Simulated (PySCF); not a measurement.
## Electronic structure of C$_{4}$H$_{13}$NSi$_{2}$ in real space

Input

```
{"job": {"kind": "nmr", "xc": "PBE0", "basis": "pcSseg-1", "pop": false}, "charge": 0, "multiplicity": 1}
Si     3.003000     0.705900    -0.371600
C      2.234500    -0.992400    -0.714600
Si     0.617000    -1.377600     0.196400
N     -0.420500    -0.038300    -0.075900
C     -1.724100     0.080400     0.474100
C     -2.485100     1.363000     0.341600
C     -2.942600     0.136500    -0.402600
H      2.153800     1.770000    -0.918700
H      3.185400     0.910500     1.066000
H      4.311200     0.795400    -1.034000
H      2.950300    -1.766700    -0.441400
H      2.079100    -1.101800    -1.788000
H      0.083800    -2.670000    -0.279800
H      0.816300    -1.473100     1.647200
H     -0.312200     0.509600    -0.915600
H     -1.806400    -0.465400     1.404500
H     -3.073500     1.709000     1.177500
H     -2.034000     2.160000    -0.231100
H     -3.843100    -0.358500    -0.074200
H     -2.797800     0.114100    -1.472500
```

Launched as:

```sh
OMP_NUM_THREADS=1 python probes_run.py task.json out
```

Geometry: GFN2-xTB, NEB image 0 of 0 to 8.

All numbers below come from PySCF 2.14.0, PBE0/pcSseg-1, SCF density, gas phase, non-relativistic.

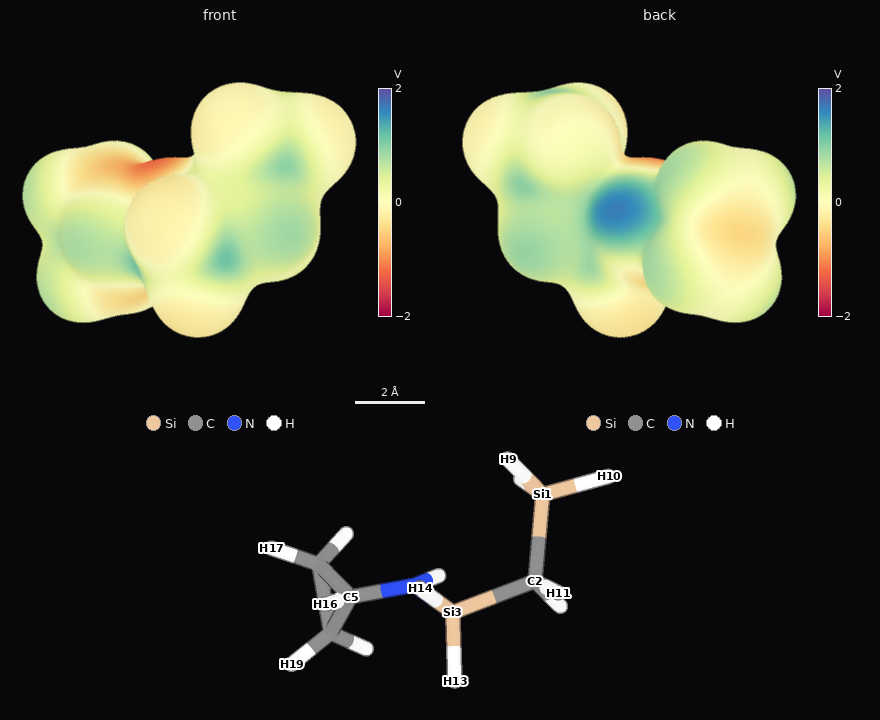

Figure 1. The electrostatic potential painted on the density surface at 0.002 e/bohr³, seen from the front and from behind; the colour scale runs from red (negative) to blue (positive). The bare structure is drawn below in the same view.

> Describe the electrostatic potential map.

The most negative region (about −1.1 V) lies over N4, the most positive (about +1.6 V) over H15. N4 is a likely acceptor of a hydrogen bond.

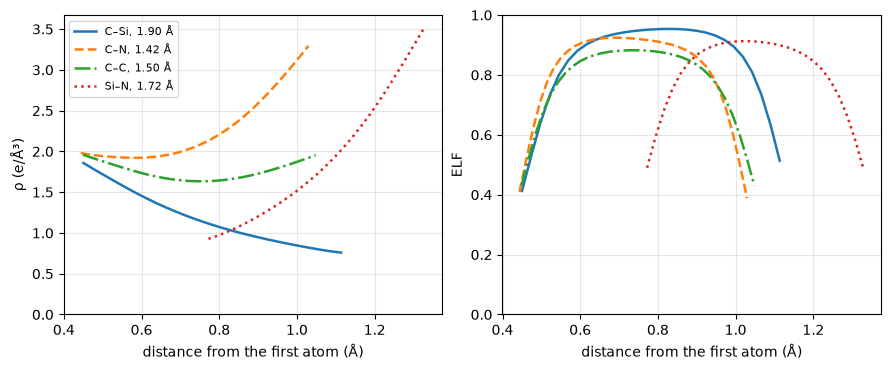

Figure 2. Total electron density and electron localisation function along straight lines between neighbouring atoms. The curves leave out the atomic cores.

> What kind of bonding do the profiles show?

C–Si (1.90 Å): ρ is about 0.9 e/Å³ halfway; the ELF peaks at about 0.95 between the atoms (a shared electron pair).
C–N (1.42 Å): ρ at the midpoint is about 2 e/Å³; the ELF peaks at about 0.90 between the atoms, as expected for localised, covalent bonding.
C–C (1.50 Å): ρ at the midpoint is about 1.6 e/Å³; the ELF peaks at about 0.90 between the atoms; a shared electron pair.
Si–N (1.72 Å): ρ at the midpoint is about 1.1 e/Å³; the ELF peaks at about 0.90 between the atoms; a polar covalent bond.

The PBE0/pcSseg-1 NMR shielding run behind this (20 atoms in its input) took 39 s of wall time on one thread of Arm Neoverse V1, with a peak memory of 0.89 GiB. The host was shared with other jobs, which can slow a run.
